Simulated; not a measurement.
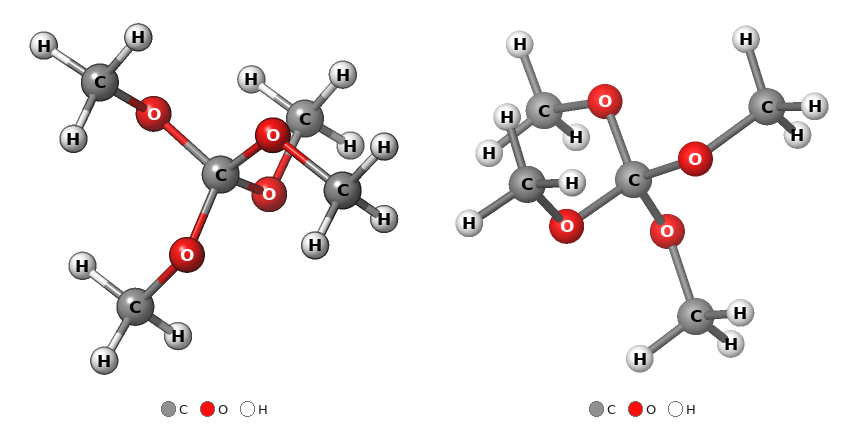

Two views of one molecule.

The geometry was computed by an optimisation with PBE0-D4/def2-TZVP. No frequency run is at hand to confirm it as a minimum.

Give the formula.

Answer. C₅H₁₂O₄, 21 atoms: 5 carbon, 12 hydrogen and 4 oxygen.

Write the SMILES.

Answer. COC(OC)(OC)OC

Cost: the PBE0-D4/def2-TZVP relaxation behind this took 21 s of wall time on one NVIDIA H100 GPU, with 4 threads of AMD EPYC 7R13. Shared host and GPU; development build.
